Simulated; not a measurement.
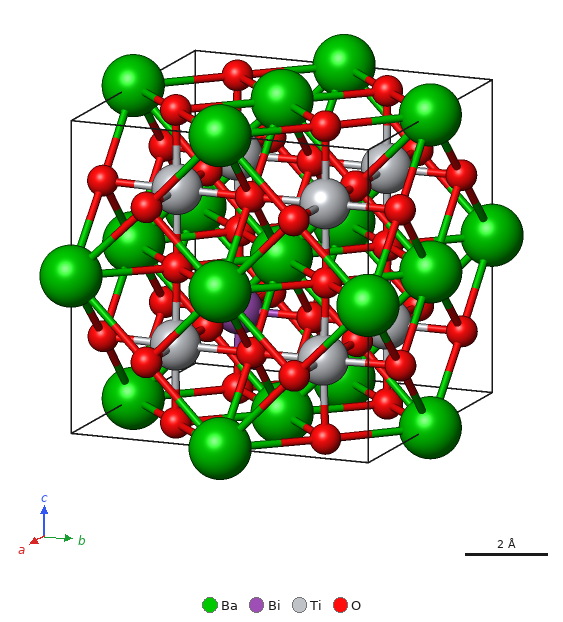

**Figure 1.** The input geometry (ball-and-stick view of the cell of the calculation, seen slightly off an axis).

**Ba7BiTi7O24 (charge +1): geometry relaxation (part 1 of 2)**

- system: Ba7BiTi7O24 (defect cell, 39 atoms in the cell, total charge +1)
- method: DFT, PBEsol, PAW, plane waves

### The input
```yaml
crystal:
  lattice:
    - [7.940420, 0.000000, 0.000000]
    - [0.000000, 7.940420, 0.000000]
    - [0.000000, 0.000000, 7.940420]
  atoms:
    - { symbol: Ba, position: [0.998483, 0.998236, 0.502464] }
    - { symbol: Ba, position: [0.001542, 0.501669, 0.999352] }
    - { symbol: Ba, position: [0.996697, 0.498685, 0.499833] }
    - { symbol: Ba, position: [0.497929, 0.998944, 0.999237] }
    - { symbol: Ba, position: [0.499277, 0.001037, 0.497766] }
    - { symbol: Ba, position: [0.501378, 0.501566, 0.000086] }
    - { symbol: Ba, position: [0.502561, 0.499500, 0.500743] }
    - { symbol: Bi, position: [0.246557, 0.249345, 0.249504] }
    - { symbol: Ti, position: [0.257179, 0.247504, 0.747641] }
    - { symbol: Ti, position: [0.250598, 0.748572, 0.252220] }
    - { symbol: Ti, position: [0.251191, 0.748591, 0.750130] }
    - { symbol: Ti, position: [0.750963, 0.246966, 0.250667] }
    - { symbol: Ti, position: [0.747453, 0.251171, 0.747803] }
    - { symbol: Ti, position: [0.751859, 0.744350, 0.248929] }
    - { symbol: Ti, position: [0.749104, 0.750268, 0.748927] }
    - { symbol: O, position: [0.246422, 0.244563, 0.998498] }
    - { symbol: O, position: [0.247315, 0.253315, 0.503400] }
    - { symbol: O, position: [0.251186, 0.751205, 0.997372] }
    - { symbol: O, position: [0.248994, 0.750610, 0.502767] }
    - { symbol: O, position: [0.748566, 0.246955, 0.000862] }
    - { symbol: O, position: [0.748007, 0.249905, 0.497141] }
    - { symbol: O, position: [0.749492, 0.750620, 0.996583] }
    - { symbol: O, position: [0.748568, 0.753359, 0.496254] }
    - { symbol: O, position: [0.997795, 0.252018, 0.250399] }
    - { symbol: O, position: [0.997611, 0.252288, 0.746012] }
    - { symbol: O, position: [0.997080, 0.749213, 0.253660] }
    - { symbol: O, position: [0.999544, 0.748490, 0.751043] }
    - { symbol: O, position: [0.499079, 0.249922, 0.253411] }
    - { symbol: O, position: [0.499077, 0.247242, 0.751359] }
    - { symbol: O, position: [0.494411, 0.751285, 0.251685] }
    - { symbol: O, position: [0.498926, 0.747976, 0.748230] }
    - { symbol: O, position: [0.250614, 0.002057, 0.251966] }
    - { symbol: O, position: [0.252296, 0.001121, 0.751679] }
    - { symbol: O, position: [0.253223, 0.499570, 0.250383] }
    - { symbol: O, position: [0.248900, 0.498104, 0.750201] }
    - { symbol: O, position: [0.746805, 0.002426, 0.253973] }
    - { symbol: O, position: [0.749578, 0.001981, 0.752419] }
    - { symbol: O, position: [0.746997, 0.502621, 0.248553] }
    - { symbol: O, position: [0.749676, 0.499214, 0.746952] }
  symmetry: { detect: false }
kpoints:
  mp_grid: { grid: [1, 1, 1], shift: [0.25, 0.25, 0.25] }
hamiltonian:
  xc: pbesol
total_charge: 1
scf:
  occupations: { method: fermi_dirac, width: 0.01 }
relax:
  f_tol: 0.03
  max_steps: 80
  escape_saddle: false
  adjacent_minimum: "off"
output:
  forces: true
  eigenvalues: true
  populations: true
  charged_corrections: { epsilon: 300 }
```

Command:
```bash
dft run in.yaml --threads 8 --pin off --max-ram 13300MiB --runs-dir r --events-out ev --progress --plain
```

### Output
```
Pseudopotentials: kind: paw
Functional definition: PBEsol
  exchange = pbesol_x
  correlation = pbesol_c
Crystal: 39 atoms, lattice volume = 500.646 Å³
Basis set: ecut = 420 eV, 9795 PW (Γ), exchange–correlation on 108×108×108 points (8 copies of the dense FFT grid, shifted against one another)
Bands: 195, of which v1, the nominal top of the filled ones, is band 156 counted from 1 (155 counted from 0)
Symmetry: 1 space group operations
k-points: 1
Non-local potential: Ba, projectors of the file, l = 0: 3, l = 1: 2, l = 2: 2, l = 3: 2
Non-local potential: Bi, projectors of the file, l = 0: 2, l = 1: 2, l = 2: 2, l = 3: 2
Non-local potential: Ti, projectors of the file, l = 0: 3, l = 1: 2, l = 2: 3, l = 3: 1
Non-local potential: O, projectors of the file, l = 0: 2, l = 1: 2, l = 2: 1
PAW form: soft (Blöchl's): semilocal exchange-correlation on the pseudo side does not see the compensation charge
PAW frozen core: Ba, regenerated for the run's functional, and the local potential with it (the file was generated under x = pbe(κ = 0.804, μ = 0.2195149727645171), c = pbe(β = 0.06672455060314922))
PAW frozen core: Bi, regenerated for the run's functional, and the local potential with it (the file was generated under x = pbe(κ = 0.804, μ = 0.2195149727645171), c = pbe(β = 0.06672455060314922))
PAW frozen core: Ti, regenerated for the run's functional, and the local potential with it (the file was generated under x = pbe(κ = 0.804, μ = 0.2195149727645171), c = pbe(β = 0.06672455060314922))
PAW frozen core: O, regenerated for the run's functional, and the local potential with it (the file was generated under x = pbe(κ = 0.804, μ = 0.2195149727645171), c = pbe(β = 0.06672455060314922))
PAW one-centre angular grid: Ba, 194 points (default); XC on 64 Gauss nodes
PAW one-centre angular grid: Bi, 590 points (default); XC on 64 Gauss nodes
PAW one-centre angular grid: Ti, 590 points (default); XC on 64 Gauss nodes
PAW one-centre angular grid: O, 110 points (default); XC on 64 Gauss nodes
Initial density: superposition of atomic densities (neutral atoms scaled as one to the charged cell's electrons: chi_scale 0, normalization atom), corrected by the library's trained network
Initial wavefunctions: pseudopotential atomic-orbital guess
Functional: x = pbesol(κ = 0.804, μ = 0.12345679012345678), c = pbesol(β = 0.046)
SCF iter   1: F=—  HF=-84118.997238 eV  |F-HF|=—  |Δ(HF+E_count)|=         —  Δρ=3.28e-2  dr2=7.52e0  ethr=1.77e-3  ⟨swp⟩=7.0  Hψ=879  notcnv=0
preconditioner: auto → LDOS  [insulator: Δε(μ)=0.050 eV  Ē_g=12.305 eV  σ=0.010 eV  W_gap=0.85  n_scr=146 (ndim 8)  ℏωp=26.6 eV  f_vac=0.031  D(μ)=27.92/eV (n_scr^D=256)  ε∞_Penn≈5.7  β→1.0]
SCF iter   2: F=—  HF=-84120.939400 eV  |F-HF|=—  |Δ(HF+E_count)|=    1.94e0  Δρ=5.02e-2  dr2=1.46e1  ethr=1.77e-3  ⟨swp⟩=3.0  Hψ=396  notcnv=0  defer=31
SCF iter   3: F=—  HF=-84119.108680 eV  |F-HF|=—  |Δ(HF+E_count)|=    1.83e0  Δρ=3.30e-2  dr2=5.93e0  ethr=1.77e-3  ⟨swp⟩=3.0  Hψ=246  notcnv=0  defer=31
SCF iter   4: F=—  HF=-84118.267669 eV  |F-HF|=—  |Δ(HF+E_count)|=   8.41e-1  Δρ=1.64e-2  dr2=1.62e0  ethr=1.77e-3  ⟨swp⟩=4.0  Hψ=391  notcnv=0  defer=31
SCF iter   5: F=—  HF=-84118.224481 eV  |F-HF|=—  |Δ(HF+E_count)|=   4.32e-2  Δρ=1.47e-2  dr2=1.58e0  ethr=5.19e-4  ⟨swp⟩=2.0  Hψ=235  notcnv=0  defer=31
SCF iter   6: F=—  HF=-84118.184654 eV  |F-HF|=—  |Δ(HF+E_count)|=   3.98e-2  Δρ=1.38e-2  dr2=1.35e0  ethr=5.06e-4  ⟨swp⟩=2.0  Hψ=171  notcnv=0  defer=31
SCF iter   7: F=—  HF=-84118.169812 eV  |F-HF|=—  |Δ(HF+E_count)|=   1.48e-2  Δρ=9.36e-3  dr2=6.22e-1  ethr=4.31e-4  ⟨swp⟩=3.0  Hψ=236  notcnv=0  defer=31
SCF iter   8: F=—  HF=-84118.149037 eV  |F-HF|=—  |Δ(HF+E_count)|=   2.08e-2  Δρ=7.44e-3  dr2=3.89e-1  ethr=1.99e-4  ⟨swp⟩=2.0  Hψ=232  notcnv=0  defer=31
SCF iter   9: F=—  HF=-84118.151321 eV  |F-HF|=—  |Δ(HF+E_count)|=   2.28e-3  Δρ=9.76e-3  dr2=6.77e-1  ethr=1.25e-4  ⟨swp⟩=2.0  Hψ=171  notcnv=0  defer=31
SCF iter  10: F=—  HF=-84118.144381 eV  |F-HF|=—  |Δ(HF+E_count)|=   6.94e-3  Δρ=6.39e-3  dr2=3.11e-1  ethr=1.25e-4  ⟨swp⟩=1.0  Hψ=164  notcnv=0  defer=31
SCF iter  11: F=—  HF=-84118.137572 eV  |F-HF|=—  |Δ(HF+E_count)|=   6.81e-3  Δρ=4.90e-3  dr2=1.62e-1  ethr=9.98e-5  ⟨swp⟩=2.0  Hψ=171  notcnv=0  defer=31
SCF iter  12: F=—  HF=-84118.135669 eV  |F-HF|=—  |Δ(HF+E_count)|=   1.90e-3  Δρ=3.48e-3  dr2=8.28e-2  ethr=5.20e-5  ⟨swp⟩=2.0  Hψ=235  notcnv=0  defer=31
SCF iter  13: F=—  HF=-84118.131183 eV  |F-HF|=—  |Δ(HF+E_count)|=   4.49e-3  Δρ=2.71e-3  dr2=5.54e-2  ethr=2.65e-5  ⟨swp⟩=3.0  Hψ=242  notcnv=0  defer=31
SCF iter  14: F=—  HF=-84118.130314 eV  |F-HF|=—  |Δ(HF+E_count)|=   8.69e-4  Δρ=1.52e-3  dr2=1.60e-2  ethr=1.78e-5  ⟨swp⟩=2.0  Hψ=171  notcnv=0  defer=31
SCF iter  15: F=—  HF=-84118.129159 eV  |F-HF|=—  |Δ(HF+E_count)|=   1.15e-3  Δρ=1.10e-3  dr2=9.42e-3  ethr=5.14e-6  ⟨swp⟩=2.0  Hψ=293  notcnv=0  defer=31
SCF iter  16: F=—  HF=-84118.128789 eV  |F-HF|=—  |Δ(HF+E_count)|=   3.70e-4  Δρ=7.43e-4  dr2=3.91e-3  ethr=3.02e-6  ⟨swp⟩=2.0  Hψ=236  notcnv=0  defer=31
SCF iter  17: F=—  HF=-84118.128543 eV  |F-HF|=—  |Δ(HF+E_count)|=   2.47e-4  Δρ=5.71e-4  dr2=2.19e-3  ethr=1.25e-6  ⟨swp⟩=2.0  Hψ=328  notcnv=0  defer=31
SCF iter  18: F=—  HF=-84118.128504 eV  |F-HF|=—  |Δ(HF+E_count)|=   3.86e-5  Δρ=3.92e-4  dr2=1.14e-3  ethr=7.03e-7  ⟨swp⟩=2.0  Hψ=232  notcnv=0  defer=31
SCF iter  19: F=—  HF=-84118.128473 eV  |F-HF|=—  |Δ(HF+E_count)|=   3.14e-5  Δρ=3.25e-4  dr2=7.56e-4  ethr=3.64e-7  ⟨swp⟩=2.0  Hψ=242  notcnv=0  defer=31
SCF iter  20: F=—  HF=-84118.128434 eV  |F-HF|=—  |Δ(HF+E_count)|=   3.84e-5  Δρ=2.41e-4  dr2=4.30e-4  ethr=2.42e-7  ⟨swp⟩=1.0  Hψ=195  notcnv=0  defer=31
relax step   1: F+E_penalty+E_count = -84118.12842454 eV  Δ(F+E_penalty+E_count) = +0.000e0 eV  max|allowed force component| = 3.063e0 eV/Å  Δτ_max = 0.0000 Å  (26 SCF iters, dr2 threshold 2.25e-5 eV, accepted)
Initial density: handed on by an earlier stage of this run
Initial wavefunctions: those handed on with the density
preconditioner: auto → LDOS  [insulator: Δε(μ)=0.036 eV  Ē_g=12.420 eV  σ=0.010 eV  W_gap=0.72  n_scr=146 (ndim 8)  ℏωp=26.6 eV  f_vac=0.035  D(μ)=47.95/eV (n_scr^D=618)  ε∞_Penn≈5.6  β→1.0]
preconditioner: auto → Resta (q_TF=auto, 2.522 Å⁻¹)  ε∞=5.4  [insulator: Δε(μ)=0.137 eV  Ē_g=12.639 eV  σ=0.010 eV  W_gap=1.00  n_scr=146 (ndim 8)  ℏωp=26.6 eV  f_vac=0.036  D(μ)=0.43/eV (n_scr^D=0)  ε∞_Penn≈5.4  β→0.5]
relax step   2: F+E_penalty+E_count = -84118.72893617 eV  Δ(F+E_penalty+E_count) = -6.005e-1 eV  max|allowed force component| = 1.260e0 eV/Å  Δτ_max = 0.1960 Å  (18 SCF iters, dr2 threshold 1.00e-4 eV, accepted)
preconditioner: auto → LDOS  [insulator: Δε(μ)=0.028 eV  Ē_g=12.634 eV  σ=0.010 eV  W_gap=0.61  n_scr=146 (ndim 8)  ℏωp=26.6 eV  f_vac=0.032  D(μ)=64.34/eV (n_scr^D=948)  ε∞_Penn≈5.4  β→1.0]
relax step   3: F+E_penalty+E_count = -84119.30272735 eV  Δ(F+E_penalty+E_count) = -5.738e-1 eV  max|allowed force component| = 4.436e-1 eV/Å  Δτ_max = 0.2000 Å  (24 SCF iters, dr2 threshold 9.92e-5 eV, accepted)
preconditioner: auto → LDOS  [metal: Δε(μ)=0.014 eV  Ē_g=12.673 eV  σ=0.010 eV  W_gap=0.33  n_scr=146 (ndim 8)  ℏωp=26.6 eV  f_vac=0.032  D(μ)=99.20/eV (n_scr^D=1838)  β→1.0]
relax step   4: F+E_penalty+E_count = -84119.35233327 eV  Δ(F+E_penalty+E_count) = -4.961e-2 eV  max|allowed force component| = 1.982e-1 eV/Å  Δτ_max = 0.1116 Å  (21 SCF iters, dr2 threshold 2.44e-5 eV, accepted)
preconditioner: auto → LDOS  [metal: Δε(μ)=0.012 eV  Ē_g=12.650 eV  σ=0.010 eV  W_gap=0.28  n_scr=146 (ndim 8)  ℏωp=26.6 eV  f_vac=0.032  D(μ)=119.68/eV (n_scr^D=2468)  β→1.0]
relax step   5: F+E_penalty+E_count = -84119.37405601 eV  Δ(F+E_penalty+E_count) = -2.172e-2 eV  max|allowed force component| = 4.570e-2 eV/Å  Δτ_max = 0.0540 Å  (19 SCF iters, dr2 threshold 4.87e-6 eV, accepted)
preconditioner: auto → LDOS  [metal: Δε(μ)=0.012 eV  Ē_g=12.656 eV  σ=0.010 eV  W_gap=0.28  n_scr=146 (ndim 8)  ℏωp=26.6 eV  f_vac=0.032  D(μ)=121.91/eV (n_scr^D=2516)  β→1.0]
SCF iter   5: F=—  HF=-84119.375139 eV  |F-HF|=—  |Δ(HF+E_count)|=   4.86e-5  Δρ=3.97e-4  dr2=1.48e-3  ethr=7.13e-7  ⟨swp⟩=1.0  Hψ=164  notcnv=0  defer=31
SCF iter   6: F=—  HF=-84119.375062 eV  |F-HF|=—  |Δ(HF+E_count)|=   7.67e-5  Δρ=3.42e-4  dr2=9.27e-4  ethr=4.75e-7  ⟨swp⟩=2.0  Hψ=167  notcnv=0  defer=31
SCF iter   7: F=—  HF=-84119.374987 eV  |F-HF|=—  |Δ(HF+E_count)|=   7.52e-5  Δρ=1.73e-4  dr2=2.29e-4  ethr=2.97e-7  ⟨swp⟩=2.0  Hψ=167  notcnv=0  defer=31
SCF iter   8: F=—  HF=-84119.375015 eV  |F-HF|=—  |Δ(HF+E_count)|=   2.74e-5  Δρ=1.18e-4  dr2=1.13e-4  ethr=7.33e-8  ⟨swp⟩=2.0  Hψ=205  notcnv=0  defer=31
SCF iter   9: F=—  HF=-84119.375011 eV  |F-HF|=—  |Δ(HF+E_count)|=   3.90e-6  Δρ=7.77e-5  dr2=4.69e-5  ethr=3.61e-8  ⟨swp⟩=2.0  Hψ=171  notcnv=0  defer=31
SCF iter  10: F=—  HF=-84119.375392 eV  |F-HF|=—  |Δ(HF+E_count)|=   3.82e-4  Δρ=6.68e-5  dr2=3.51e-5  ethr=1.50e-8  ⟨swp⟩=2.0  Hψ=336  notcnv=0  defer=31
SCF iter  11: F=—  HF=-84119.375390 eV  |F-HF|=—  |Δ(HF+E_count)|=   1.96e-6  Δρ=5.20e-5  dr2=2.00e-5  ethr=1.13e-8  ⟨swp⟩=2.0  Hψ=201  notcnv=0  defer=31
SCF iter  12: F=—  HF=-84119.375389 eV  |F-HF|=—  |Δ(HF+E_count)|=   1.66e-6  Δρ=3.37e-5  dr2=7.32e-6  ethr=6.43e-9  ⟨swp⟩=2.0  Hψ=165  notcnv=0  defer=31
SCF iter  13: F=—  HF=-84119.375388 eV  |F-HF|=—  |Δ(HF+E_count)|=   3.16e-7  Δρ=2.41e-5  dr2=3.86e-6  ethr=2.35e-9  ⟨swp⟩=2.0  Hψ=166  notcnv=0  defer=31
SCF iter  14: F=—  HF=-84119.375388 eV  |F-HF|=—  |Δ(HF+E_count)|=   2.55e-7  Δρ=1.68e-5  dr2=2.42e-6  ethr=1.24e-9  ⟨swp⟩=2.0  Hψ=312  notcnv=0  defer=31
SCF iter  15: F=—  HF=-84119.375388 eV  |F-HF|=—  |Δ(HF+E_count)|=   1.93e-7  Δρ=1.28e-5  dr2=1.40e-6  ethr=7.75e-10  ⟨swp⟩=2.0  Hψ=309  notcnv=0  defer=31
SCF iter  16: F=—  HF=-84119.375388 eV  |F-HF|=—  |Δ(HF+E_count)|=   2.68e-8  Δρ=1.02e-5  dr2=9.33e-7  ethr=4.47e-10  ⟨swp⟩=1.0  Hψ=164  notcnv=0  defer=31
SCF iter  17: F=—  HF=-84119.375388 eV  |F-HF|=—  |Δ(HF+E_count)|=   3.99e-8  Δρ=8.25e-6  dr2=5.35e-7  ethr=2.99e-10  ⟨swp⟩=1.0  Hψ=164  notcnv=0  defer=31
SCF iter  18: F=—  HF=-84119.375388 eV  |F-HF|=—  |Δ(HF+E_count)|=   8.83e-9  Δρ=7.39e-6  dr2=4.26e-7  ethr=1.71e-10  ⟨swp⟩=2.0  Hψ=165  notcnv=0  defer=31
SCF iter  19: F=—  HF=-84119.375388 eV  |F-HF|=—  |Δ(HF+E_count)|=   7.67e-9  Δρ=5.63e-6  dr2=2.40e-7  ethr=1.37e-10  ⟨swp⟩=2.0  Hψ=249  notcnv=0  defer=31
SCF iter  20: F=—  HF=-84119.375388 eV  |F-HF|=—  |Δ(HF+E_count)|=   7.26e-9  Δρ=4.70e-6  dr2=1.59e-7  ethr=7.71e-11  ⟨swp⟩=2.0  Hψ=165  notcnv=0  defer=31
SCF iter  21: F=—  HF=-84119.375388 eV  |F-HF|=—  |Δ(HF+E_count)|=   3.65e-9  Δρ=3.77e-6  dr2=1.05e-7  ethr=5.08e-11  ⟨swp⟩=1.0  Hψ=164  notcnv=0  defer=31
SCF iter  22: F=-84119.375388 eV  HF=-84119.375388 eV  |F-HF|=3.57e-8  |Δ(HF+E_count)|=   4.86e-9  Δρ=2.48e-6  dr2=4.08e-8  ethr=3.21e-11  ⟨swp⟩=12.0  Hψ=784  notcnv=0
SCF 6 converged in 22 iterations: F = -84119.375388 eV  dr2 = 4.08e-8
  greatest PAW one-centre occupation: 0.999 electrons in one spin orbital (limit 2), on the Ti atom at site 11 (counted from 0), in its partial waves of l = 0
relax step   6: F+E_penalty+E_count = -84119.37538771 eV  Δ(F+E_penalty+E_count) = -1.332e-3 eV  max|allowed force component| = 2.294e-2 eV/Å  Δτ_max = 0.0141 Å  (22 SCF iters, accepted)
```

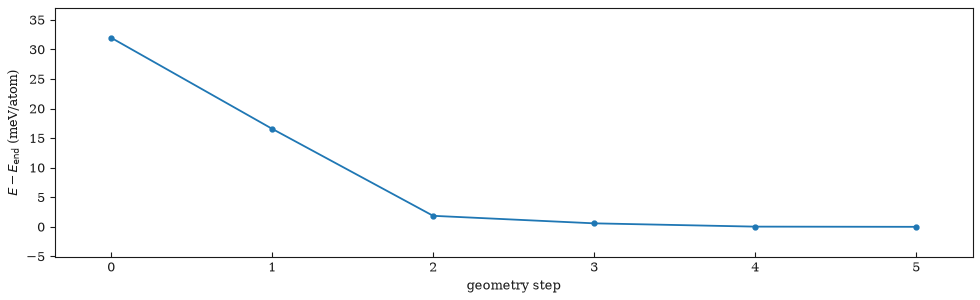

**Figure 2.** Progress of the relaxation, step by step (the first geometry is step 0 here and step 1 in the log).

The PBEsol relaxation behind this (39 atoms in its input) took 17 s (wall time) on 8 threads of AMD EPYC 9R45. The host was shared, so the time is rough. The program was a development build.
